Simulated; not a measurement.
System: C2HGaN (charge +1).

The calculation's input:

```
crystal:
  periodic: [false, false, false]
  atoms:
    - symbol: C
      position_ang: [0.028471, -0.941728, -0.164715]
    - symbol: C
      position_ang: [-1.015707, -1.686298, 0.370945]
    - symbol: Ga
      position_ang: [1.507666, 0.453679, -1.572335]
    - symbol: "N"
      position_ang: [0.096285, -1.563959, 1.077823]
    - symbol: H
      position_ang: [-2.006978, -2.161333, 0.437914]
basis:
  gaussian: {orbitals: def2-TZVPD}
hamiltonian: {xc: pbe0}
output: {forces: true, orbitals: {seedname: orbitals}}
total_charge: 1
```

Launched as:

```sh
dft run input.yaml --threads 1 --pin off --max-ram 2610MiB --events-out events.jsonl --progress --plain --runs-dir runs
```

Geometry: BLYP-D3(BJ)/def2-SVP.

Level of theory: isolated molecule in a Gaussian basis; Kohn-Sham density functional theory, functional PBE0.

Question: Predict the electron density and electron localisation function between the atoms.

Answer: C–N (1.32 Å): the density is about 2.5 e/Å³ at the midpoint; the ELF peaks at about 0.85 between the atoms; a covalent bond.
C–C (1.39 Å): the density is about 2 e/Å³ at the midpoint; the ELF peaks at about 0.80 between the atoms, as expected for localised, covalent bonding.
C–Ga (2.47 Å): ρ is about 0.31 e/Å³ halfway; the ELF peaks at about 1 in the valence shell of C, 0.7 Å from its nucleus, and is about 0.45 at the midpoint.
C–H (1.10 Å): the density is about 2.1 e/Å³ at the midpoint; the ELF climbs to about 1 towards the hydrogen, as it does in any bond to H: a covalent bond by its length.

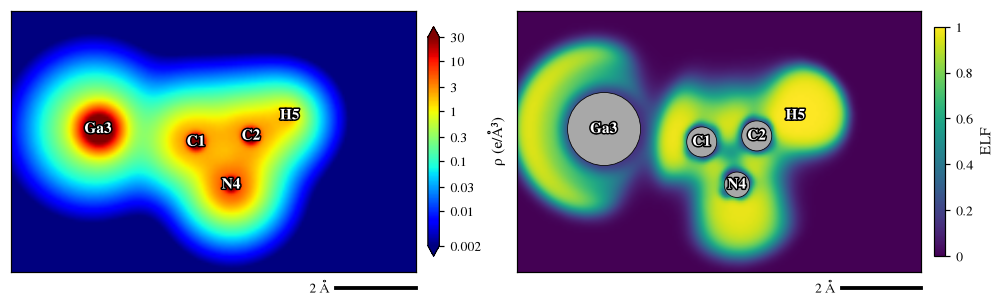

Computed electron density and electron localisation function on the molecular plane, in this order. Grey discs cover the atomic cores in the ELF map. 

Run time: the run behind this (5 atoms in its input) needed 2.8 s of wall time on one thread of AMD EPYC 9R45 (Zen 5). The host was shared, so the time is rough. The program was a development build.
